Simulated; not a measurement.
CH3FOTe: geometry relaxation (part 1 of 2)

CH3FOTe, SMILES OC(F)[TeH], computed with RKS PBE0-D4/def2-SVP.

It belongs to a series of runs on one base structure; here: end point B relaxed. Figures and captions count atoms from 1; the log counts them from 0 in places.

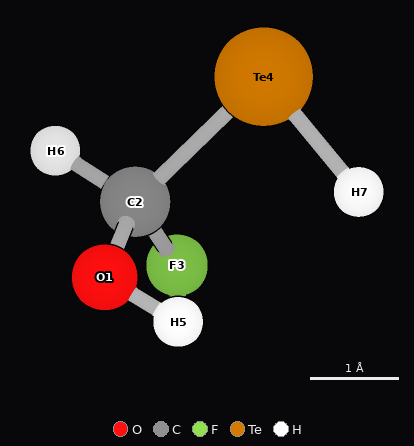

*The starting structure (ball-and-stick view, seen at a tilt; atoms are numbered from 1 in the order of the input).*

**Key numbers**

```csv
quantity,value
outcome,converged
total energy,−13132.1733 eV
mean-field energy,−13132.0595 eV
largest force (length of the vector) at the end,0.009 eV/Å
hardware,"1 thread of Arm Neoverse V2, 24 GiB of memory available, shared host"
wall time,88 s
peak memory,0.17 GiB
```

**Input**
```yaml
crystal:
  periodic: [false, false, false]
  atoms:
    - { symbol: O, position_ang: [0.5361, -0.6437, 1.3855] }
    - { symbol: C, position_ang: [0.0463, 0.236, 0.3417] }
    - { symbol: F, position_ang: [-1.3341, 0.5039, 0.4709] }
    - { symbol: Te, position_ang: [0.4874, -0.6664, -1.5696] }
    - { symbol: H, position_ang: [-0.0664, -1.4256, 1.3009] }
    - { symbol: H, position_ang: [0.6104, 1.2109, 0.3882] }
    - { symbol: H, position_ang: [-0.51358, -2.02727, -1.13584] }
basis:
  gaussian: { orbitals: def2-SVP }
hamiltonian:
  xc: pbe0
  dispersion: d4
relax:
  f_tol: 0.015
  max_steps: 40
output:
  orbitals: {}
```

Run as:
```bash
dft run input.yaml --threads 1 --pin off --max-ram 2048MiB --backend cpu --events-out ev --progress --plain --runs-dir out
```

**What the program printed**
```
The last accepted step is kept in [file] (removed where the run ends without a failure and the disk answers)
Engine: dft, aarch64-unknown-linux-gnu
Functional definition: PBE0
  parameter a = 0.25
  parameter kappa = 0.804
  parameter beta = 0.06672455060314922
  exchange = (1 - a)*pbe_x(kappa = kappa, mu = beta*pi^2/3) + a*exact_x
  correlation = pbe_c(beta = beta)
990 factors; integrals over basis functions are off by at most 3.4e-4 eV
mean field evaluation 1: about -13128.9630 eV, gradient 3.9e1 eV
mean field evaluation 2: about -13125.5901 eV, gradient 5.8e1 eV
mean field evaluation 4: about -13131.5844 eV, gradient 2.5e0 eV
mean field evaluation 8: about -13131.6338 eV, gradient 1.3e-1 eV
mean field evaluation 16: about -13131.6339 eV, gradient 2.8e-5 eV
mean field -13131.63389715 eV, -482.5786447793 hartree, gradient 2.8e-5 eV, S^2 0.000000; 0 other end points of the search recorded, 0 dependent functions left out
the calculation of the forces begins
reference -13131.63391698 eV, -482.5786455080 hartree; 25, 25 occupied and 58, 58 virtual orbitals, 990 factors
relax step   1: F+E_penalty+E_count = -13131.74898266 eV  Δ(F+E_penalty+E_count) = +0.000e0 eV  max|allowed force component| = 2.254e0 eV/Å  Δτ_max = 0.0000 Å  (28 SCF iters, accepted)
these checks for a lower state are left out or cut short: starts, cluster_reference, orbital_swaps, neighbouring_geometries, increment
990 factors; integrals over basis functions are off by at most 3.5e-4 eV
mean field -13131.77286355 eV, -482.5837517002 hartree, gradient 1.3e-5 eV, S^2 0.000000; 0 other end points of the search recorded, 0 dependent functions left out
[... from here on the field's lines of each further geometry are left out, up to the last ...]
relax step   2: F+E_penalty+E_count = -13131.88620996 eV  Δ(F+E_penalty+E_count) = -1.372e-1 eV  max|allowed force component| = 2.571e0 eV/Å  Δτ_max = 0.1902 Å  (36 SCF iters, accepted)
relax step   3: F+E_penalty+E_count = -13132.01824187 eV  Δ(F+E_penalty+E_count) = -1.320e-1 eV  max|allowed force component| = 1.857e0 eV/Å  Δτ_max = 0.0696 Å  (31 SCF iters, accepted)
relax step   4: F+E_penalty+E_count = -13132.08048942 eV  Δ(F+E_penalty+E_count) = -6.225e-2 eV  max|allowed force component| = 1.068e0 eV/Å  Δτ_max = 0.0403 Å  (31 SCF iters, accepted)
relax step   5: F+E_penalty+E_count = -13132.11267978 eV  Δ(F+E_penalty+E_count) = -3.219e-2 eV  max|allowed force component| = 3.229e-1 eV/Å  Δτ_max = 0.1989 Å  (31 SCF iters, accepted)
relax step   6: F+E_penalty+E_count = -13132.12198423 eV  Δ(F+E_penalty+E_count) = -9.304e-3 eV  max|allowed force component| = 4.275e-1 eV/Å  Δτ_max = 0.0921 Å  (31 SCF iters, accepted)
relax step   7: F+E_penalty+E_count = -13132.13122423 eV  Δ(F+E_penalty+E_count) = -9.240e-3 eV  max|allowed force component| = 1.649e-1 eV/Å  Δτ_max = 0.0943 Å  (31 SCF iters, accepted)
relax step   8: F+E_penalty+E_count = -13132.13704384 eV  Δ(F+E_penalty+E_count) = -5.820e-3 eV  max|allowed force component| = 8.793e-2 eV/Å  Δτ_max = 0.0823 Å  (31 SCF iters, accepted)
relax step   9: F+E_penalty+E_count = -13132.13611066 eV  Δ(F+E_penalty+E_count) = +9.332e-4 eV  max|allowed force component| = 5.094e-1 eV/Å  Δτ_max = 0.1951 Å  (31 SCF iters, rejected (line search))
relax step  10: F+E_penalty+E_count = -13132.14224668 eV  Δ(F+E_penalty+E_count) = -5.203e-3 eV  max|allowed force component| = 5.098e-2 eV/Å  Δτ_max = 0.0975 Å  (31 SCF iters, accepted)
relax step  11: F+E_penalty+E_count = -13132.14625895 eV  Δ(F+E_penalty+E_count) = -4.012e-3 eV  max|allowed force component| = 1.741e-1 eV/Å  Δτ_max = 0.0970 Å  (30 SCF iters, accepted)
relax step  12: F+E_penalty+E_count = -13132.14590392 eV  Δ(F+E_penalty+E_count) = +3.550e-4 eV  max|allowed force component| = 4.702e-1 eV/Å  Δτ_max = 0.1158 Å  (31 SCF iters, rejected (line search))
relax step  13: F+E_penalty+E_count = -13132.15025625 eV  Δ(F+E_penalty+E_count) = -3.997e-3 eV  max|allowed force component| = 1.119e-1 eV/Å  Δτ_max = 0.0579 Å  (31 SCF iters, accepted)
relax step  14: F+E_penalty+E_count = -13132.15429804 eV  Δ(F+E_penalty+E_count) = -4.042e-3 eV  max|allowed force component| = 1.025e-1 eV/Å  Δτ_max = 0.0725 Å  (31 SCF iters, accepted)
relax step  15: F+E_penalty+E_count = -13132.15756479 eV  Δ(F+E_penalty+E_count) = -3.267e-3 eV  max|allowed force component| = 1.909e-1 eV/Å  Δτ_max = 0.1094 Å  (31 SCF iters, accepted)
relax step  16: F+E_penalty+E_count = -13132.15053652 eV  Δ(F+E_penalty+E_count) = +7.028e-3 eV  max|allowed force component| = 7.043e-1 eV/Å  Δτ_max = 0.1513 Å  (31 SCF iters, rejected (line search))
relax step  17: F+E_penalty+E_count = -13132.16247435 eV  Δ(F+E_penalty+E_count) = -4.910e-3 eV  max|allowed force component| = 1.209e-1 eV/Å  Δτ_max = 0.0757 Å  (31 SCF iters, accepted)
relax step  18: F+E_penalty+E_count = -13132.16641084 eV  Δ(F+E_penalty+E_count) = -3.936e-3 eV  max|allowed force component| = 1.591e-1 eV/Å  Δτ_max = 0.0823 Å  (31 SCF iters, accepted)
relax step  19: F+E_penalty+E_count = -13132.17129522 eV  Δ(F+E_penalty+E_count) = -4.884e-3 eV  max|allowed force component| = 1.337e-1 eV/Å  Δτ_max = 0.1266 Å  (31 SCF iters, accepted)
relax step  20: F+E_penalty+E_count = -13132.17021224 eV  Δ(F+E_penalty+E_count) = +1.083e-3 eV  max|allowed force component| = 2.837e-1 eV/Å  Δτ_max = 0.0280 Å  (31 SCF iters, rejected (line search))
relax step  21: F+E_penalty+E_count = -13132.17220007 eV  Δ(F+E_penalty+E_count) = -9.048e-4 eV  max|allowed force component| = 6.784e-2 eV/Å  Δτ_max = 0.0139 Å  (32 SCF iters, accepted)
relax step  22: F+E_penalty+E_count = -13132.17200225 eV  Δ(F+E_penalty+E_count) = +1.978e-4 eV  max|allowed force component| = 1.350e-1 eV/Å  Δτ_max = 0.0835 Å  (31 SCF iters, rejected (line search))
relax step  23: F+E_penalty+E_count = -13132.17283182 eV  Δ(F+E_penalty+E_count) = -6.318e-4 eV  max|allowed force component| = 4.736e-2 eV/Å  Δτ_max = 0.0401 Å  (30 SCF iters, accepted)
relax step  24: F+E_penalty+E_count = -13132.17320378 eV  Δ(F+E_penalty+E_count) = -3.720e-4 eV  max|allowed force component| = 1.189e-2 eV/Å  Δτ_max = 0.0300 Å  (31 SCF iters, accepted)
the calculation of the forces begins
reference -13132.05947796 eV, -482.5942845855 hartree; 25, 25 occupied and 58, 58 virtual orbitals, 990 factors
relax step  25: F+E_penalty+E_count = -13132.17324698 eV  Δ(F+E_penalty+E_count) = -4.320e-5 eV  max|allowed force component| = 7.936e-3 eV/Å  Δτ_max = 0.0151 Å  (25 SCF iters, accepted)
990 factors; integrals over basis functions are off by at most 4.3e-4 eV
mean field evaluation 192: about -13132.0190 eV, gradient 5.7e-1 eV
```

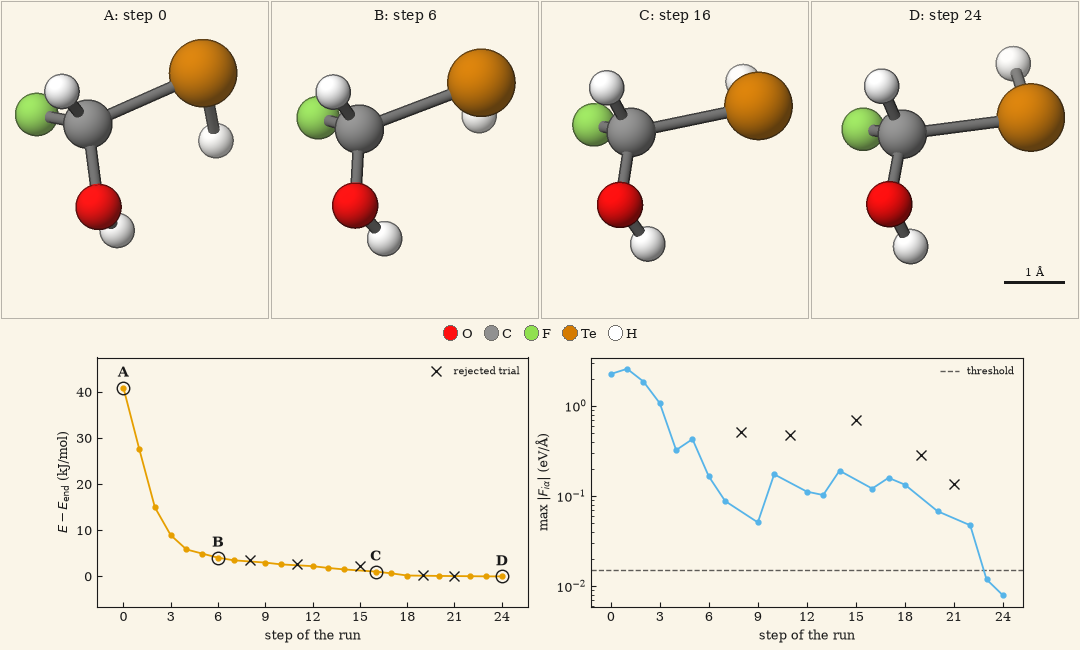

*Frames of the relaxation (ball-and-stick view, seen at a tilt) above the curves, on which the letters mark them (the first geometry is step 0 here and step 1 in the log).*

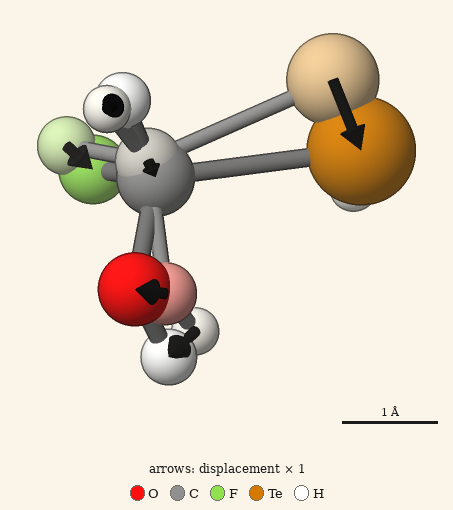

*Start (faint) and end (solid) with the displacements as black arrows, at true length (ball-and-stick view, seen at a tilt). The two geometries are laid on each other by the best rigid fit.*

The atom that moves furthest after the best rigid fit is H7 (1.32 Å). By element the largest moves are H 1.32 Å, Te 0.81 Å, F 0.40 Å, O 0.39 Å, C 0.20 Å. Distances before and after: O1–C2 1.450 → 1.352 Å, Te4–H7 1.744 → 1.663 Å, C2–Te4 2.159 → 2.219 Å, C2–F3 1.412 → 1.358 Å. Among the angles that change: C2–O1–H5 102.2° → 108.7°, F3–C2–Te4 111.1° → 107.9°, C2–Te4–H7 89.4° → 92.5°. The energy falls by 40.9 kJ/mol in 24 geometry steps. Largest force component: 2.3 eV/Å at the start, 0.0079 eV/Å at the end. The line search rejected the trial steps at points 8, 11, 15, 19, 21 (counted from 0) and went back. (Atoms are counted from 1 in the order of the input.)

```
mean field -13132.05945782 eV, -482.5942838454 hartree, gradient 2.0e-5 eV, S^2 0.000000; 1 other end points of the search recorded, 0 dependent functions left out
the calculation of the forces begins
reference -13132.05947796 eV, -482.5942845855 hartree; 25, 25 occupied and 58, 58 virtual orbitals, 990 factors
Total energy: -13132.17326712 eV, -482.5984662599 hartree
Atom 0 at     0.616636    -0.301277     1.570436 Å, force     0.000685     0.003112    -0.002742 eV/Å
Atom 1 at     0.014206     0.052929     0.412514 Å, force    -0.000338    -0.007936     0.005096 eV/Å
Atom 2 at    -1.340182     0.028362     0.511282 Å, force    -0.002918     0.001544     0.000452 eV/Å
Atom 3 at     0.603268    -1.322194    -1.226797 Å, force    -0.005513     0.001665    -0.004439 eV/Å
Atom 4 at     0.386495    -1.219148     1.772657 Å, force    -0.000959     0.000210    -0.001478 eV/Å
Atom 5 at     0.334090     1.072223     0.155318 Å, force     0.001751     0.001867    -0.001517 eV/Å
Atom 6 at    -0.848393    -1.123065    -2.013650 Å, force     0.007292    -0.000463     0.004629 eV/Å
Dipole moment:     0.049007    -0.091288     0.013531 e Å
```

**Trajectory as extended XYZ (Å, eV, eV/Å), 25 frames, from step=1 to step=25**
```
7
Properties=species:S:1:pos:R:3:forces:R:3 step=1 energy=-13131.74898
O     0.5361   -0.6437    1.3855   -2.2536   1.1723  -1.8006
C     0.0463    0.2360    0.3417   -0.0183  -0.5487   1.8052
F    -1.3341    0.5039    0.4709    1.9908  -0.5024   0.0518
Te    0.4874   -0.6664   -1.5696   -0.7505  -0.8794  -0.2453
H    -0.0664   -1.4256    1.3009    0.8544   0.7050   0.2992
H     0.6104    1.2109    0.3882   -0.4664  -0.8084   0.1957
H    -0.5136   -2.0273   -1.1358    0.6436   0.8615  -0.3060
7
Properties=species:S:1:pos:R:3:forces:R:3 step=2 energy=-13131.88621
O     0.4739   -0.5306    1.5253   -1.0415  -0.1311  -2.5711
C     0.0795    0.1597    0.3429   -0.2694   0.2599   2.1166
F    -1.2734    0.4299    0.4270    0.5689  -0.2666  -0.0586
Te    0.4076   -0.6855   -1.6669    0.9553   0.8963   0.0870
H    -0.0096   -1.3850    1.4617    0.5187   0.5799   0.3679
H     0.6043    1.1338    0.3861    0.0717  -0.2960  -0.2058
H    -0.5162   -1.9344   -1.2942   -0.8037  -1.0424   0.2641
7
Properties=species:S:1:pos:R:3:forces:R:3 step=3 energy=-13132.01824
O     0.4834   -0.5601    1.4650   -0.9821   0.4488  -1.8572
C     0.0614    0.1992    0.3480   -0.0815  -0.4621   1.7758
F    -1.2864    0.4577    0.4509    0.5960  -0.1573  -0.0673
Te    0.4445   -0.6948   -1.6166    0.2892   0.2207  -0.0775
H    -0.0134   -1.3988    1.3936    0.3900   0.3575   0.2502
H     0.6038    1.1607    0.3964    0.0001  -0.1950  -0.1139
H    -0.5272   -1.9761   -1.2555   -0.2117  -0.2127   0.0900
7
Properties=species:S:1:pos:R:3:forces:R:3 step=4 energy=-13132.08049
O     0.4763   -0.5630    1.4297   -0.5693   0.4713  -0.9602
C     0.0450    0.2029    0.3555    0.2810  -0.4361   1.0683
F    -1.2887    0.4551    0.4601    0.1751  -0.0419  -0.0954
Te    0.4802   -0.6944   -1.5978   -0.0911  -0.1245  -0.1066
H    -0.0033   -1.4034    1.3735    0.1758   0.0526   0.1468
H     0.6005    1.1521    0.3856   -0.0138   0.0167   0.0051
H    -0.5439   -1.9615   -1.2248    0.0421   0.0619  -0.0579
7
Properties=species:S:1:pos:R:3:forces:R:3 step=5 energy=-13132.11268
O     0.4846   -0.5154    1.4566    0.0560   0.1005   0.2362
C     0.0637    0.1806    0.3829    0.0038  -0.1735  -0.3229
F    -1.2830    0.3506    0.3915   -0.1013   0.0970   0.1457
Te    0.5472   -0.7457   -1.5840   -0.0445  -0.1258   0.0518
H     0.0673   -1.3857    1.4801    0.0037  -0.0233  -0.1150
H     0.5647    1.1592    0.3811   -0.0067   0.0269   0.0594
H    -0.6784   -1.8559   -1.3264    0.0890   0.0981  -0.0552
7
Properties=species:S:1:pos:R:3:forces:R:3 step=6 energy=-13132.12198
O     0.4588   -0.4779    1.4909    0.0752  -0.2466  -0.0088
C     0.0488    0.1646    0.3770    0.1014   0.4275   0.1791
F    -1.2990    0.3495    0.3968   -0.0239  -0.0353  -0.1741
Te    0.5948   -0.8076   -1.5366   -0.0799  -0.0478   0.0735
H     0.1477   -1.3916    1.4548    0.0279  -0.0388   0.0836
H     0.5479    1.1488    0.3718   -0.0932  -0.0455  -0.0933
H    -0.7329   -1.7981   -1.3730   -0.0075  -0.0135  -0.0601
```
